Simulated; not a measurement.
Geometry relaxation, with input and output: Ga48SiO72 (part 1 of 3)

System: Ga48SiO72 (defect cell, 121 atoms in the cell).
Method: DFT, PBEsol, PAW, plane waves.

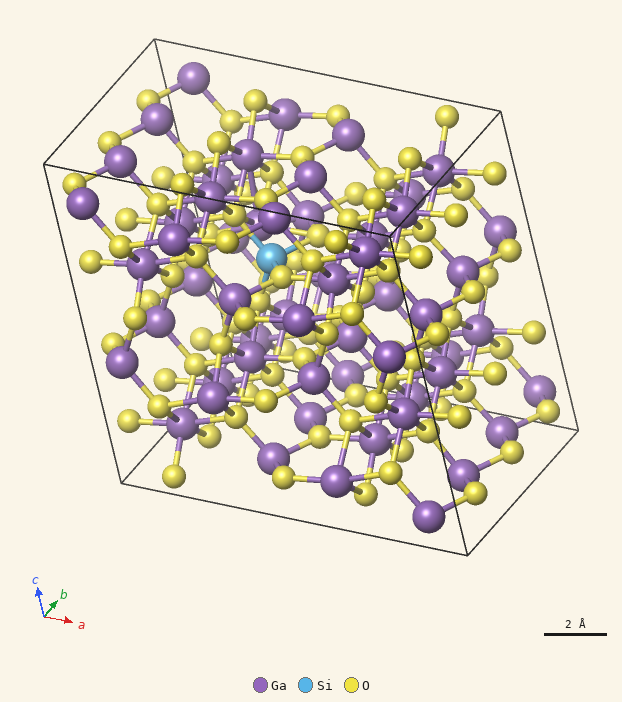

The starting structure (ball-and-stick view of the cell of the calculation, seen at an oblique angle). An atom can appear more than once, as a periodic image.

## Results in brief

| quantity | value |
| --- | --- |
| outcome | converged |
| electrons treated | 1060 |
| free energy | −220719.3769 eV |
| Fermi energy | 11.662 eV |
| largest force (length of the vector) at the end | 0.036 eV/Å |
| hardware | 1 × NVIDIA H100 80GB HBM3, 4 threads of AMD EPYC, 62 GiB of memory available, shared host |
| wall time | 70 s (CPU time 1.8 min) |
| peak memory | 1.7 GiB |

## Remarks

The k-point mesh is coarse for a cell of this size, so the results may not be converged.

## Input file
```yaml
crystal:
  lattice:
    - [12.277475, 0.000000, 0.000875]
    - [0.000000, 9.141769, 0.000000]
    - [-2.757181, 0.000000, 11.289146]
  atoms:
    - { symbol: Ga, position: [0.409883, 0.167020, 0.104271] }
    - { symbol: Ga, position: [0.409967, 0.167240, 0.603256] }
    - { symbol: Ga, position: [0.409105, 0.499445, 0.100913] }
    - { symbol: Ga, position: [0.410101, 0.833587, 0.101823] }
    - { symbol: Ga, position: [0.407342, 0.832414, 0.601697] }
    - { symbol: Ga, position: [0.157844, 0.169730, 0.155354] }
    - { symbol: Ga, position: [0.157450, 0.164707, 0.656362] }
    - { symbol: Ga, position: [0.157611, 0.499675, 0.153357] }
    - { symbol: Ga, position: [0.159412, 0.497639, 0.656552] }
    - { symbol: Ga, position: [0.158700, 0.833094, 0.158439] }
    - { symbol: Ga, position: [0.160035, 0.835547, 0.657104] }
    - { symbol: Ga, position: [0.091977, 0.000908, 0.399170] }
    - { symbol: Ga, position: [0.090078, 0.000148, 0.896696] }
    - { symbol: Ga, position: [0.092415, 0.329976, 0.398091] }
    - { symbol: Ga, position: [0.092351, 0.334664, 0.897569] }
    - { symbol: Ga, position: [0.092268, 0.668112, 0.395536] }
    - { symbol: Ga, position: [0.090815, 0.669482, 0.898041] }
    - { symbol: Ga, position: [0.912228, 0.997337, 0.102952] }
    - { symbol: Ga, position: [0.908722, 0.001742, 0.601176] }
    - { symbol: Ga, position: [0.903680, 0.333285, 0.099008] }
    - { symbol: Ga, position: [0.908895, 0.334218, 0.602964] }
    - { symbol: Ga, position: [0.908977, 0.667923, 0.103102] }
    - { symbol: Ga, position: [0.908624, 0.669518, 0.605094] }
    - { symbol: Ga, position: [0.657933, 0.997596, 0.156426] }
    - { symbol: Ga, position: [0.660551, 0.001784, 0.659138] }
    - { symbol: Ga, position: [0.660643, 0.337113, 0.154788] }
    - { symbol: Ga, position: [0.656034, 0.330287, 0.657040] }
    - { symbol: Ga, position: [0.662083, 0.665873, 0.157167] }
    - { symbol: Ga, position: [0.660000, 0.665401, 0.659799] }
    - { symbol: Ga, position: [0.342718, 0.001702, 0.344839] }
    - { symbol: Ga, position: [0.341812, 0.999048, 0.840536] }
    - { symbol: Ga, position: [0.343135, 0.333247, 0.342510] }
    - { symbol: Ga, position: [0.341173, 0.331626, 0.842255] }
    - { symbol: Ga, position: [0.341025, 0.663213, 0.342307] }
    - { symbol: Ga, position: [0.340112, 0.668674, 0.842316] }
    - { symbol: Ga, position: [0.592475, 0.165608, 0.398247] }
    - { symbol: Ga, position: [0.589434, 0.169272, 0.897598] }
    - { symbol: Ga, position: [0.592398, 0.501331, 0.397803] }
    - { symbol: Ga, position: [0.589057, 0.498607, 0.898132] }
    - { symbol: Ga, position: [0.592355, 0.834218, 0.396860] }
    - { symbol: Ga, position: [0.590516, 0.833695, 0.897686] }
    - { symbol: Ga, position: [0.839995, 0.167239, 0.342171] }
    - { symbol: Ga, position: [0.841451, 0.168632, 0.846895] }
    - { symbol: Ga, position: [0.839561, 0.500687, 0.341408] }
    - { symbol: Ga, position: [0.842192, 0.501233, 0.844308] }
    - { symbol: Ga, position: [0.842908, 0.830000, 0.343906] }
    - { symbol: Ga, position: [0.838657, 0.834177, 0.841591] }
    - { symbol: Ga, position: [0.325004, 0.664536, 0.622085] }
    - { symbol: Si, position: [0.407942, 0.503015, 0.599246] }
    - { symbol: O, position: [0.332581, 0.169875, 0.443752] }
    - { symbol: O, position: [0.336301, 0.163918, 0.947298] }
    - { symbol: O, position: [0.335563, 0.505327, 0.447696] }
    - { symbol: O, position: [0.334592, 0.498825, 0.946148] }
    - { symbol: O, position: [0.337916, 0.834292, 0.447249] }
    - { symbol: O, position: [0.332803, 0.832969, 0.946206] }
    - { symbol: O, position: [0.327266, 0.166351, 0.216815] }
    - { symbol: O, position: [0.326295, 0.163862, 0.720756] }
    - { symbol: O, position: [0.325771, 0.499597, 0.218164] }
    - { symbol: O, position: [0.326664, 0.503759, 0.716970] }
    - { symbol: O, position: [0.326224, 0.829480, 0.219366] }
    - { symbol: O, position: [0.327789, 0.838421, 0.719641] }
    - { symbol: O, position: [0.006474, 0.167009, 0.370973] }
    - { symbol: O, position: [0.005572, 0.170588, 0.870117] }
    - { symbol: O, position: [0.003351, 0.500340, 0.374698] }
    - { symbol: O, position: [0.000702, 0.503067, 0.869142] }
    - { symbol: O, position: [0.007172, 0.836803, 0.372757] }
    - { symbol: O, position: [0.006205, 0.835269, 0.870696] }
    - { symbol: O, position: [0.164723, 0.001974, 0.058275] }
    - { symbol: O, position: [0.165319, 0.998566, 0.555161] }
    - { symbol: O, position: [0.160324, 0.331839, 0.053438] }
    - { symbol: O, position: [0.166101, 0.334498, 0.556189] }
    - { symbol: O, position: [0.165393, 0.666378, 0.053422] }
    - { symbol: O, position: [0.164352, 0.668618, 0.553704] }
    - { symbol: O, position: [0.834006, 0.002532, 0.444463] }
    - { symbol: O, position: [0.832402, 0.000191, 0.944652] }
    - { symbol: O, position: [0.836945, 0.331548, 0.446418] }
    - { symbol: O, position: [0.836326, 0.333777, 0.947225] }
    - { symbol: O, position: [0.835372, 0.668851, 0.443596] }
    - { symbol: O, position: [0.832995, 0.663816, 0.945016] }
    - { symbol: O, position: [0.174471, 0.996772, 0.281412] }
    - { symbol: O, position: [0.173946, 0.999275, 0.780517] }
    - { symbol: O, position: [0.172106, 0.331562, 0.280141] }
    - { symbol: O, position: [0.175627, 0.334293, 0.781791] }
    - { symbol: O, position: [0.173912, 0.669322, 0.280750] }
    - { symbol: O, position: [0.172551, 0.668206, 0.782113] }
    - { symbol: O, position: [0.826642, 0.001696, 0.219214] }
    - { symbol: O, position: [0.827634, 0.001052, 0.717634] }
    - { symbol: O, position: [0.828868, 0.332723, 0.220392] }
    - { symbol: O, position: [0.825662, 0.337036, 0.721006] }
    - { symbol: O, position: [0.827407, 0.663198, 0.216795] }
    - { symbol: O, position: [0.824335, 0.661748, 0.718813] }
    - { symbol: O, position: [0.497376, 0.003463, 0.129604] }
    - { symbol: O, position: [0.498865, 0.001630, 0.627392] }
    - { symbol: O, position: [0.495795, 0.332216, 0.128099] }
    - { symbol: O, position: [0.497820, 0.334224, 0.628016] }
    - { symbol: O, position: [0.493963, 0.666763, 0.126309] }
    - { symbol: O, position: [0.497201, 0.666130, 0.627011] }
    - { symbol: O, position: [0.501758, 0.998526, 0.372368] }
    - { symbol: O, position: [0.503922, 0.994347, 0.873180] }
    - { symbol: O, position: [0.504891, 0.336159, 0.372078] }
    - { symbol: O, position: [0.506107, 0.334857, 0.870918] }
    - { symbol: O, position: [0.501190, 0.667729, 0.372863] }
    - { symbol: O, position: [0.506890, 0.664761, 0.874501] }
    - { symbol: O, position: [0.664721, 0.165378, 0.051467] }
    - { symbol: O, position: [0.664759, 0.165724, 0.553890] }
    - { symbol: O, position: [0.662853, 0.500860, 0.057293] }
    - { symbol: O, position: [0.662243, 0.500304, 0.553794] }
    - { symbol: O, position: [0.666805, 0.835315, 0.056258] }
    - { symbol: O, position: [0.664298, 0.826828, 0.555910] }
    - { symbol: O, position: [0.672202, 0.167593, 0.281283] }
    - { symbol: O, position: [0.675216, 0.167105, 0.783014] }
    - { symbol: O, position: [0.672689, 0.500854, 0.282381] }
    - { symbol: O, position: [0.672512, 0.500032, 0.780416] }
    - { symbol: O, position: [0.669741, 0.831794, 0.281282] }
    - { symbol: O, position: [0.671327, 0.832431, 0.778872] }
    - { symbol: O, position: [0.997453, 0.169732, 0.128353] }
    - { symbol: O, position: [0.999894, 0.168259, 0.628069] }
    - { symbol: O, position: [0.996956, 0.498858, 0.127712] }
    - { symbol: O, position: [0.998391, 0.497948, 0.630394] }
    - { symbol: O, position: [0.995016, 0.829948, 0.125492] }
    - { symbol: O, position: [0.996125, 0.833170, 0.628565] }
  symmetry: { detect: false }
kpoints:
  mp_grid: { grid: [1, 1, 1], shift: [0.25, 0.25, 0.25] }
hamiltonian:
  xc: pbesol
scf:
  occupations: { method: fermi_dirac, width: 0.01 }
relax:
  f_tol: 0.03
  max_steps: 80
  escape_saddle: false
  adjacent_minimum: "off"
output:
  forces: true
  eigenvalues: true
  populations: true
```

Command:
```bash
dft run in.yaml --threads 4 --pin off --max-ram 58900MiB --runs-dir r --events-out ev --progress --plain --backend cuda --devices 0, --max-vram 37GiB
```

## Output
```
Pseudopotentials: kind: paw
Functional definition: PBEsol
  exchange = pbesol_x
  correlation = pbesol_c
Crystal: 121 atoms, lattice volume = 1267.091 Å³
Basis set: ecut = 420 eV, 24771 PW (Γ), exchange–correlation on 180×128×160 points (8 copies of the dense FFT grid, shifted against one another)
Bands: 651, of which v1, the nominal top of the filled ones, is band 530 counted from 1 (529 counted from 0)
Symmetry: 1 space group operations
k-points: 1
Non-local potential: Ga, projectors of the file, l = 0: 2, l = 1: 2, l = 2: 3, l = 3: 1
Non-local potential: Si, projectors of the file, l = 0: 2, l = 1: 2, l = 2: 2
Non-local potential: O, projectors of the file, l = 0: 2, l = 1: 2, l = 2: 1
PAW form: soft (Blöchl's): semilocal exchange-correlation on the pseudo side does not see the compensation charge
PAW frozen core: Ga, regenerated for the run's functional, and the local potential with it (the file was generated under x = pbe(κ = 0.804, μ = 0.2195149727645171), c = pbe(β = 0.06672455060314922))
PAW frozen core: Si, regenerated for the run's functional, and the local potential with it (the file was generated under x = pbe(κ = 0.804, μ = 0.2195149727645171), c = pbe(β = 0.06672455060314922))
PAW frozen core: O, regenerated for the run's functional, and the local potential with it (the file was generated under x = pbe(κ = 0.804, μ = 0.2195149727645171), c = pbe(β = 0.06672455060314922))
PAW one-centre angular grid: Ga, 590 points (default); XC on 64 Gauss nodes
PAW one-centre angular grid: Si, 110 points (default); XC on 64 Gauss nodes
PAW one-centre angular grid: O, 110 points (default); XC on 64 Gauss nodes
Initial density: superposition of atomic densities (neutral atoms: chi_scale 0, normalization atom), corrected by the library's trained network
Initial wavefunctions: pseudopotential atomic-orbital guess
Functional: x = pbesol(κ = 0.804, μ = 0.12345679012345678), c = pbesol(β = 0.046)
SCF iter   1: F=—  HF=-220710.016166 eV  |F-HF|=—  |Δ(HF+E_count)|=         —  Δρ=1.68e-2  dr2=2.88e0  ethr=1.77e-3  ⟨swp⟩=5.0  Hψ=2507  notcnv=0  defer=55
preconditioner: auto → Resta (q_TF=auto, 2.648 Å⁻¹)  ε∞=4.8  [insulator: Δε(μ)=0.510 eV  Ē_g=17.517 eV  σ=0.010 eV  W_gap=1.00  n_scr=390 (ndim 8)  ℏωp=34.0 eV  f_vac=0.013  D(μ)=0.00/eV (n_scr^D=0)  ε∞_Penn≈4.8]
SCF iter   2: F=—  HF=-220709.203558 eV  |F-HF|=—  |Δ(HF+E_count)|=   8.13e-1  Δρ=3.14e-3  dr2=8.33e-2  ethr=2.72e-4  ⟨swp⟩=2.0  Hψ=921  notcnv=0  defer=115
SCF iter   3: F=—  HF=-220709.196783 eV  |F-HF|=—  |Δ(HF+E_count)|=   6.78e-3  Δρ=1.54e-3  dr2=2.40e-2  ethr=7.86e-6  ⟨swp⟩=3.0  Hψ=1073  notcnv=0  defer=115
SCF iter   4: F=—  HF=-220709.198042 eV  |F-HF|=—  |Δ(HF+E_count)|=   1.26e-3  Δρ=6.87e-4  dr2=4.80e-3  ethr=2.26e-6  ⟨swp⟩=3.0  Hψ=1073  notcnv=0  defer=115
SCF iter   5: F=—  HF=-220709.197275 eV  |F-HF|=—  |Δ(HF+E_count)|=   7.67e-4  Δρ=1.73e-4  dr2=3.66e-4  ethr=4.53e-7  ⟨swp⟩=2.0  Hψ=1187  notcnv=0  defer=115
SCF iter   6: F=—  HF=-220709.197435 eV  |F-HF|=—  |Δ(HF+E_count)|=   1.60e-4  Δρ=9.55e-5  dr2=1.19e-4  ethr=3.45e-8  ⟨swp⟩=2.0  Hψ=1066  notcnv=0  defer=115
SCF iter   7: F=-220709.197422 eV  HF=-220709.197431 eV  |F-HF|=8.54e-6  |Δ(HF+E_count)|=   3.64e-6  Δρ=3.55e-5  dr2=1.42e-5  ethr=2.12e-9  ⟨swp⟩=11.0  Hψ=3865  notcnv=0
SCF 1 converged in 7 iterations: F = -220709.197422 eV  dr2 = 1.42e-5
  greatest PAW one-centre occupation: 0.998 electrons in one spin orbital (limit 2), on the Ga atom at site 28 (counted from 0), in its partial waves of l = 2
relax step   1: F+E_penalty+E_count = -220709.19742241 eV  Δ(F+E_penalty+E_count) = +0.000e0 eV  max|allowed force component| = 1.329e1 eV/Å  Δτ_max = 0.0000 Å  (7 SCF iters, dr2 threshold 2.25e-5 eV, accepted)
Initial density: handed on by an earlier stage of this run
Initial wavefunctions: those handed on with the density
iter 1 solved again at ethr=1.40e-4 eV; its pass at ethr=3.10e-3 eV (dr2=1.49e0 eV) is discarded
SCF iter   1: F=—  HF=-220715.782568 eV  |F-HF|=—  |Δ(HF+E_count)|=         —  Δρ=1.72e-2  dr2=1.49e0  ethr=1.40e-4  ⟨swp⟩=1.0  Hψ=2266  notcnv=0  defer=115
preconditioner: auto → Resta (q_TF=auto, 2.648 Å⁻¹)  ε∞=4.7  [insulator: Δε(μ)=0.606 eV  Ē_g=17.570 eV  σ=0.010 eV  W_gap=1.00  n_scr=390 (ndim 8)  ℏωp=34.0 eV  f_vac=0.008  D(μ)=0.00/eV (n_scr^D=0)  ε∞_Penn≈4.7]
SCF iter   2: F=—  HF=-220715.390974 eV  |F-HF|=—  |Δ(HF+E_count)|=   3.92e-1  Δρ=8.38e-3  dr2=3.55e-1  ethr=1.40e-4  ⟨swp⟩=3.0  Hψ=1003  notcnv=0  defer=115
SCF iter   3: F=—  HF=-220715.311097 eV  |F-HF|=—  |Δ(HF+E_count)|=   7.99e-2  Δρ=7.63e-4  dr2=7.76e-3  ethr=3.35e-5  ⟨swp⟩=4.0  Hψ=1079  notcnv=0  defer=115
SCF iter   4: F=—  HF=-220715.313120 eV  |F-HF|=—  |Δ(HF+E_count)|=   2.02e-3  Δρ=4.68e-4  dr2=2.81e-3  ethr=7.32e-7  ⟨swp⟩=2.0  Hψ=1285  notcnv=0  defer=115
SCF iter   5: F=—  HF=-220715.312178 eV  |F-HF|=—  |Δ(HF+E_count)|=   9.42e-4  Δρ=9.38e-5  dr2=2.61e-4  ethr=2.65e-7  ⟨swp⟩=2.0  Hψ=1070  notcnv=0  defer=115
SCF iter   6: F=-220715.312120 eV  HF=-220715.312157 eV  |F-HF|=3.67e-5  |Δ(HF+E_count)|=   2.13e-5  Δρ=4.54e-5  dr2=3.55e-5  ethr=9.43e-9  ⟨swp⟩=11.0  Hψ=3431  notcnv=0
SCF 2 converged in 6 iterations: F = -220715.312120 eV  dr2 = 3.55e-5
[... from here on the iterations of each SCF are left out, up to the last one ...]
relax step   2: F+E_penalty+E_count = -220715.31212033 eV  Δ(F+E_penalty+E_count) = -6.115e0 eV  max|allowed force component| = 5.535e0 eV/Å  Δτ_max = 0.1957 Å  (6 SCF iters, dr2 threshold 1.00e-4 eV, accepted)
preconditioner: auto → Resta (q_TF=auto, 2.648 Å⁻¹)  ε∞=4.7  [insulator: Δε(μ)=0.668 eV  Ē_g=17.560 eV  σ=0.010 eV  W_gap=1.00  n_scr=390 (ndim 8)  ℏωp=34.0 eV  f_vac=0.008  D(μ)=0.00/eV (n_scr^D=0)  ε∞_Penn≈4.7]
relax step   3: F+E_penalty+E_count = -220717.86052270 eV  Δ(F+E_penalty+E_count) = -2.548e0 eV  max|allowed force component| = 1.681e0 eV/Å  Δτ_max = 0.1948 Å  (6 SCF iters, dr2 threshold 1.00e-4 eV, accepted)
preconditioner: auto → Resta (q_TF=auto, 2.648 Å⁻¹)  ε∞=4.7  [insulator: Δε(μ)=0.683 eV  Ē_g=17.558 eV  σ=0.010 eV  W_gap=1.00  n_scr=390 (ndim 8)  ℏωp=34.0 eV  f_vac=0.009  D(μ)=0.00/eV (n_scr^D=0)  ε∞_Penn≈4.7]
relax step   4: F+E_penalty+E_count = -220718.57180881 eV  Δ(F+E_penalty+E_count) = -7.113e-1 eV  max|allowed force component| = 9.849e-1 eV/Å  Δτ_max = 0.2000 Å  (6 SCF iters, dr2 threshold 1.00e-4 eV, accepted)
preconditioner: auto → Resta (q_TF=auto, 2.648 Å⁻¹)  ε∞=4.7  [insulator: Δε(μ)=0.685 eV  Ē_g=17.554 eV  σ=0.010 eV  W_gap=1.00  n_scr=390 (ndim 8)  ℏωp=34.0 eV  f_vac=0.009  D(μ)=0.00/eV (n_scr^D=0)  ε∞_Penn≈4.7]
relax step   5: F+E_penalty+E_count = -220718.87796390 eV  Δ(F+E_penalty+E_count) = -3.062e-1 eV  max|allowed force component| = 8.309e-1 eV/Å  Δτ_max = 0.2000 Å  (6 SCF iters, dr2 threshold 8.95e-5 eV, accepted)
preconditioner: auto → Resta (q_TF=auto, 2.648 Å⁻¹)  ε∞=4.7  [insulator: Δε(μ)=0.695 eV  Ē_g=17.550 eV  σ=0.010 eV  W_gap=1.00  n_scr=390 (ndim 8)  ℏωp=34.0 eV  f_vac=0.008  D(μ)=0.00/eV (n_scr^D=0)  ε∞_Penn≈4.7]
relax step   6: F+E_penalty+E_count = -220719.08216152 eV  Δ(F+E_penalty+E_count) = -2.042e-1 eV  max|allowed force component| = 5.471e-1 eV/Å  Δτ_max = 0.2000 Å  (6 SCF iters, dr2 threshold 1.00e-4 eV, accepted)
preconditioner: auto → Resta (q_TF=auto, 2.648 Å⁻¹)  ε∞=4.7  [insulator: Δε(μ)=0.696 eV  Ē_g=17.550 eV  σ=0.010 eV  W_gap=1.00  n_scr=390 (ndim 8)  ℏωp=34.0 eV  f_vac=0.008  D(μ)=0.00/eV (n_scr^D=0)  ε∞_Penn≈4.7]
relax step   7: F+E_penalty+E_count = -220719.18288882 eV  Δ(F+E_penalty+E_count) = -1.007e-1 eV  max|allowed force component| = 2.829e-1 eV/Å  Δτ_max = 0.1969 Å  (6 SCF iters, dr2 threshold 1.00e-4 eV, accepted)
preconditioner: auto → Resta (q_TF=auto, 2.648 Å⁻¹)  ε∞=4.7  [insulator: Δε(μ)=0.728 eV  Ē_g=17.557 eV  σ=0.010 eV  W_gap=1.00  n_scr=390 (ndim 8)  ℏωp=34.0 eV  f_vac=0.008  D(μ)=0.00/eV (n_scr^D=0)  ε∞_Penn≈4.7]
relax step   8: F+E_penalty+E_count = -220719.11982522 eV  Δ(F+E_penalty+E_count) = +6.306e-2 eV  max|allowed force component| = 5.773e-1 eV/Å  Δτ_max = 0.2000 Å  (6 SCF iters, dr2 threshold 2.14e-5 eV, rejected (line search))
preconditioner: auto → Resta (q_TF=auto, 2.648 Å⁻¹)  ε∞=4.7  [insulator: Δε(μ)=0.719 eV  Ē_g=17.557 eV  σ=0.010 eV  W_gap=1.00  n_scr=390 (ndim 8)  ℏωp=34.0 eV  f_vac=0.008  D(μ)=0.00/eV (n_scr^D=0)  ε∞_Penn≈4.7]
relax step   9: F+E_penalty+E_count = -220719.23439901 eV  Δ(F+E_penalty+E_count) = -5.151e-2 eV  max|allowed force component| = 1.770e-1 eV/Å  Δτ_max = 0.0975 Å  (9 SCF iters, accepted)
preconditioner: auto → Resta (q_TF=auto, 2.648 Å⁻¹)  ε∞=4.7  [insulator: Δε(μ)=0.722 eV  Ē_g=17.552 eV  σ=0.010 eV  W_gap=1.00  n_scr=390 (ndim 8)  ℏωp=34.0 eV  f_vac=0.008  D(μ)=0.00/eV (n_scr^D=0)  ε∞_Penn≈4.7]
relax step  10: F+E_penalty+E_count = -220719.25743190 eV  Δ(F+E_penalty+E_count) = -2.303e-2 eV  max|allowed force component| = 1.551e-1 eV/Å  Δτ_max = 0.1000 Å  (6 SCF iters, dr2 threshold 8.38e-6 eV, accepted)
preconditioner: auto → Resta (q_TF=auto, 2.648 Å⁻¹)  ε∞=4.7  [insulator: Δε(μ)=0.728 eV  Ē_g=17.550 eV  σ=0.010 eV  W_gap=1.00  n_scr=390 (ndim 8)  ℏωp=34.0 eV  f_vac=0.007  D(μ)=0.00/eV (n_scr^D=0)  ε∞_Penn≈4.7]
relax step  11: F+E_penalty+E_count = -220719.26498831 eV  Δ(F+E_penalty+E_count) = -7.556e-3 eV  max|allowed force component| = 1.890e-1 eV/Å  Δτ_max = 0.1408 Å  (6 SCF iters, dr2 threshold 9.42e-6 eV, accepted)
preconditioner: auto → Resta (q_TF=auto, 2.648 Å⁻¹)  ε∞=4.7  [insulator: Δε(μ)=0.729 eV  Ē_g=17.553 eV  σ=0.010 eV  W_gap=1.00  n_scr=390 (ndim 8)  ℏωp=34.0 eV  f_vac=0.007  D(μ)=0.00/eV (n_scr^D=0)  ε∞_Penn≈4.7]
```
